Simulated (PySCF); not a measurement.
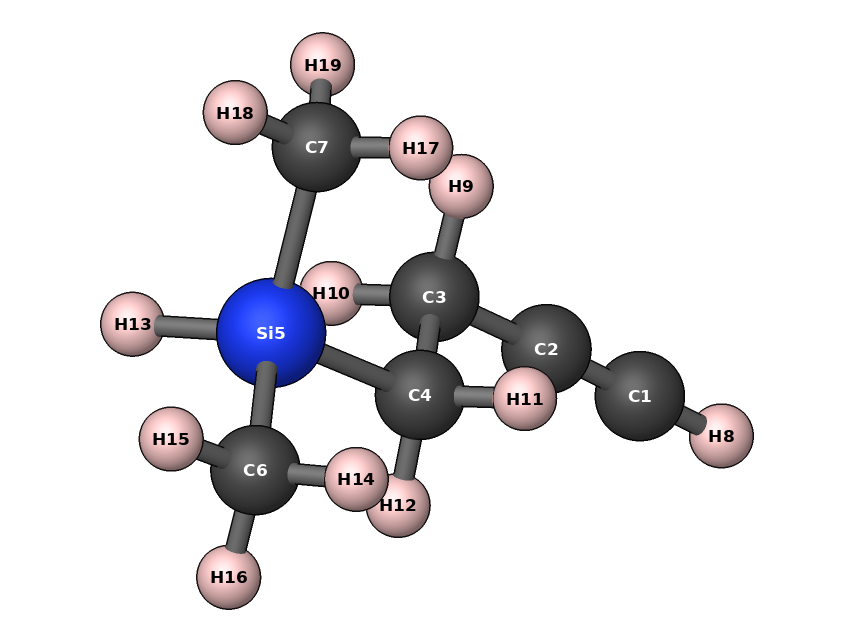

The computed structure is the end point of a GFN2-xTB optimisation. No frequency run is at hand to confirm it as a minimum. Level of theory: GIAO PBE0/pcSseg-1 NMR shielding, non-relativistic, gas phase (PySCF 2.14.0). Principal shieldings σ11 ≤ σ22 ≤ σ33, span Ω = σ33 − σ11, skew κ = 3(σiso − σ22)/Ω.

Which C atom has the most anisotropic shielding?

C2, with a span of 310 ppm.

Give the shielding tensors of the C atoms.

```
atom    σ11    σ22    σ33   σiso      Ω      κ
  C1   41.0   46.1  251.3  112.8  210.3   0.95
  C2  −12.2    0.9  297.7   95.5  309.9   0.92
  C3  158.7  169.4  182.9  170.3   24.2   0.12
  C4  154.4  162.4  184.9  167.2   30.5   0.47
  C6  185.5  190.2  194.5  190.1    9.0  −0.06
  C7  188.3  192.5  194.3  191.7    6.0  −0.42
```

Shieldings and span in ppm.

The geometry is semi-empirical. Around Si such bond lengths and angles can be off by a tenth of an ångström or more and by several degrees, and values that hang on the shape move with them.

Time and hardware: the PBE0/pcSseg-1 NMR shielding run behind this (19 atoms in its input) needed 46 s on one thread (processor not recorded).
